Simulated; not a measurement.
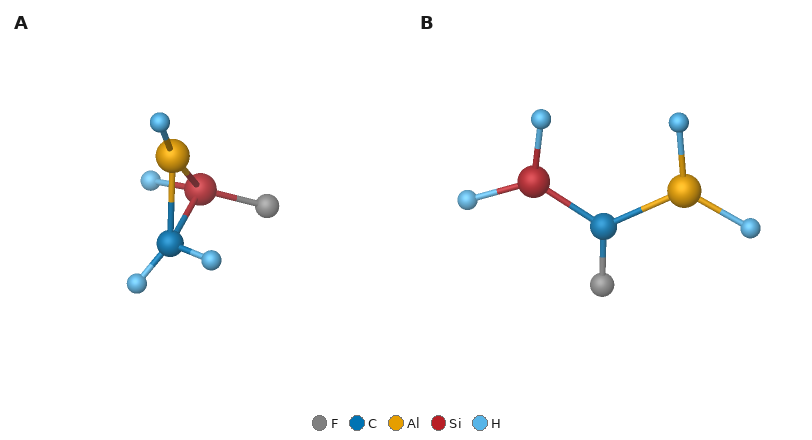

2 stationary structures of one formula. Geometries: PBE0-D4/def2-TZVP. Electronic energies: PBE0-D4/def2-TZVPP, without zero-point energy. No frequency run is at hand to confirm each as a minimum. Each is one conformer, not always the lowest.

> Which is lowest in energy, and by how much?

A is lowest (C1); B lies 2.711 eV above it (Cs).

Give E(B) − E(A) in eV at these levels too: r2SCAN-D4/def2-TZVPP; PBE-D4/def2-TZVPP; PBE0-D4/def2-TZVP; PBE0-D4/def2-TZVPP; ωB97M-V/def2-TZVPP; B3LYP-D4/def2-TZVPP; RHF-CCSD(T) (frozen core)/def2-TZVPP.

```json
{"level": "r2SCAN-D4/def2-TZVPP", "E(B) − E(A) (eV)": "+2.673"}
{"level": "PBE-D4/def2-TZVPP", "E(B) − E(A) (eV)": "+2.547"}
{"level": "PBE0-D4/def2-TZVP", "E(B) − E(A) (eV)": "+2.697"}
{"level": "PBE0-D4/def2-TZVPP", "E(B) − E(A) (eV)": "+2.711"}
{"level": "ωB97M-V/def2-TZVPP", "E(B) − E(A) (eV)": "+2.638"}
{"level": "B3LYP-D4/def2-TZVPP", "E(B) − E(A) (eV)": "+2.462"}
{"level": "RHF-CCSD(T) (frozen core)/def2-TZVPP", "E(B) − E(A) (eV)": "+2.624"}
```

Time and hardware: 14 timed runs behind this (inputs of 8 atoms) took 2.6 to 67 s of wall time each (median 5.8 s), on 2 threads of Arm Neoverse V2. The hosts were shared, so the times are rough. The program was a development build.
